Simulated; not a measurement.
## What a change does: single-point calculation on C$_{6}$H$_{16}$Sn$_{2}$

System: C$_{6}$H$_{16}$Sn$_{2}$ (cyclo-(Me2SnCH2)2).
Method of run A: RKS PBE0-D4/def2-TZVP.

The geometry comes from this level: PBE-D4/def2-SVP. Text and figures count atoms from 1; the logs count them from 0 in places.

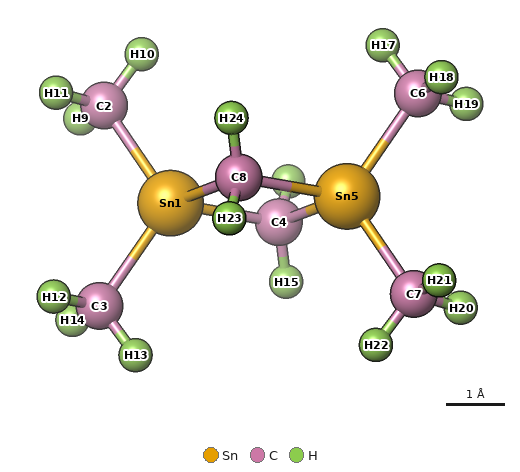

Figure 1. The structure (ball-and-stick view, seen at a tilt; atoms are numbered from 1 in the order of the input). Sticks mark near contacts. Bond lengths as drawn: C–H 1.11 Å and C–Sn 2.18 to 2.21 Å.

## The input, run A
```yaml
crystal:
  periodic: [false, false, false]
  atoms:
    - {symbol: Sn, position_ang: [1.267490, 0.361651, -0.860871]}
    - {symbol: C, position_ang: [1.736931, 2.369930, -1.564651]}
    - {symbol: C, position_ang: [2.771837, -1.079673, -1.500032]}
    - {symbol: C, position_ang: [0.803367, 0.266101, 1.293754]}
    - {symbol: Sn, position_ang: [-1.266584, -0.362508, 0.861467]}
    - {symbol: C, position_ang: [-2.771979, 1.080612, 1.493947]}
    - {symbol: C, position_ang: [-1.737809, -2.368615, 1.570283]}
    - {symbol: C, position_ang: [-0.801830, -0.268827, -1.292984]}
    - {symbol: H, position_ang: [2.711540, 2.700339, -1.154507]}
    - {symbol: H, position_ang: [0.950556, 3.075315, -1.231926]}
    - {symbol: H, position_ang: [1.788141, 2.386101, -2.671120]}
    - {symbol: H, position_ang: [2.787312, -1.150369, -2.605463]}
    - {symbol: H, position_ang: [2.535238, -2.077022, -1.080554]}
    - {symbol: H, position_ang: [3.774552, -0.770221, -1.145217]}
    - {symbol: H, position_ang: [1.396886, -0.486208, 1.851579]}
    - {symbol: H, position_ang: [0.880521, 1.240902, 1.816445]}
    - {symbol: H, position_ang: [-2.495493, 2.090736, 1.133559]}
    - {symbol: H, position_ang: [-3.761004, 0.809059, 1.075240]}
    - {symbol: H, position_ang: [-2.842597, 1.101237, 2.599267]}
    - {symbol: H, position_ang: [-1.758717, -2.387586, 2.677721]}
    - {symbol: H, position_ang: [-2.726592, -2.687956, 1.186237]}
    - {symbol: H, position_ang: [-0.967982, -3.080818, 1.214205]}
    - {symbol: H, position_ang: [-0.877699, -1.244326, -1.814565]}
    - {symbol: H, position_ang: [-1.396075, 0.482146, -1.851826]}
basis:
  gaussian: {orbitals: def2-TZVP, initial_orbitals: start.molden}
hamiltonian: {xc: pbe0, dispersion: d4}
scf: {omitted_lower_state_checks: [starts]}
output: {orbitals: {seedname: orbitals}}
```

Command:
```bash
dft run in.yaml --threads 2 --pin off --events-out ev --progress --plain --max-ram 32768MiB --backend cuda --devices 0, --max-vram 18GiB
```

Hardware: 2 CPU threads, shared host.

## Output (run A)
```
Functional definition: PBE0
  parameter a = 0.25
  parameter kappa = 0.804
  parameter beta = 0.06672455060314922
  exchange = (1 - a)*pbe_x(kappa = kappa, mu = beta*pi^2/3) + a*exact_x
  correlation = pbe_c(beta = beta)
these checks for a lower state are left out or cut short: starts
2706 factors; their error is unknown
mean field evaluation 1: about -18136.6962 eV, gradient 1.1e2 eV
mean field evaluation 2: about -18140.3757 eV, gradient 3.9e0 eV
mean field evaluation 4: about -18140.5419 eV, gradient 5.5e-1 eV
mean field evaluation 8: about -18140.5424 eV, gradient 9.8e-6 eV
mean field -18140.54238354 eV, -666.6526364938 hartree, gradient 9.8e-6 eV, S^2 0.000000; 0 other end points of the search recorded, 0 dependent functions left out
reference -18140.54243334 eV, -666.6526383241 hartree; 48, 48 occupied and 334, 334 virtual orbitals, 2706 factors
Total energy: -18141.09386725 eV, -666.6729031464 hartree
Checks for a lower state left out: starts
```

The input of run B differs as follows (lines with − go, lines with + come):
```diff
-hamiltonian: {xc: pbe0, dispersion: d4}
+correlation: {method: ccsd_t}
```

Predict how the results change.

The total energies belong to different models, so their difference says nothing on which is more stable or more accurate. The HOMO goes from −6.52 to −8.86 eV. The LUMO goes from 0.15 to 2.73 eV.

## Output (run B)
```
Functional definition: HF
  exchange = exact_x
  correlation = 0
these checks for a lower state are left out or cut short: starts
2936 factors; integrals over basis functions are off by at most 1.2e-3 eV
mean field evaluation 1: about -18046.9204 eV, gradient 2.9e1 eV
mean field evaluation 2: about -18048.2318 eV, gradient 1.1e0 eV
mean field evaluation 4: about -18048.5815 eV, gradient 1.1e-2 eV
mean field evaluation 8: about -18048.5816 eV, gradient 8.3e-7 eV
mean field -18048.58155075 eV, -663.2731382222 hartree, gradient 1.9e-6 eV, S^2 0.000000; 0 other end points of the search recorded, 0 dependent functions left out
14 core orbitals not correlated: weight in the atoms' cores, before any rotation towards them, 1.000 or more for the frozen orbitals, at most 0.000 for the correlated occupied ones
reference -18048.58155075 eV, -663.2731382222 hartree; 34, 34 occupied and 334, 334 virtual orbitals, 2936 factors
second order -46.11461013 eV of doubles, -0.00000000 eV of singles
cycle   1  -46.43741568 eV  change   -3.2e-1 eV  update   1.5e-1
cycle   2  -47.61374076 eV  change    -1.2e0 eV  update   4.1e-2
cycle   3  -47.81136985 eV  change   -2.0e-1 eV  update   2.0e-2
cycle   4  -47.80015615 eV  change    1.1e-2 eV  update   4.6e-3
cycle   5  -47.80032988 eV  change   -1.7e-4 eV  update   1.9e-3
cycle   6  -47.80087251 eV  change   -5.4e-4 eV  update   5.8e-4
cycle   7  -47.80052538 eV  change    3.5e-4 eV  update   2.3e-4
cycle   8  -47.80053389 eV  change   -8.5e-6 eV  update   6.9e-5
perturbative correction -1.87209148 eV, -0.0687980930 hartree
Total energy: -18098.25417612 eV, -665.0985735352 hartree
Checks for a lower state left out: starts
```

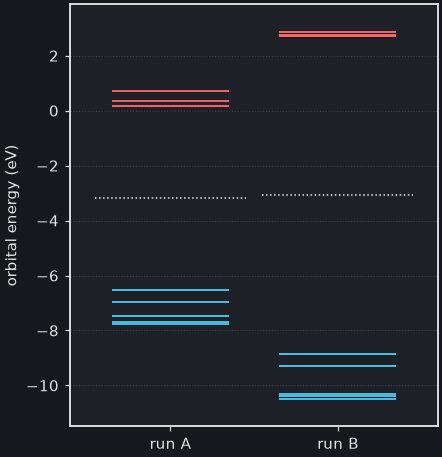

Figure 2. The five highest filled and three lowest empty orbital energies of the two runs; the dotted lines part filled from empty levels. The HOMO–LUMO gap is 6.68 eV in run A and 11.59 eV in run B.

## The two runs side by side

```tsv
quantity	run A	run B
outcome	converged	converged
total energy (hartree)	−666.672903	−665.098574
HOMO (eV)	−6.52	−8.86
LUMO (eV)	0.15	2.73
basis functions	382	–
wall time (shared host)	12 s	47 s
```

Hardware used for the timed runs behind this: one NVIDIA H100 GPU, with 2 threads of AMD EPYC 7R13. The machines and some GPUs were shared with other jobs. The program was a development build.
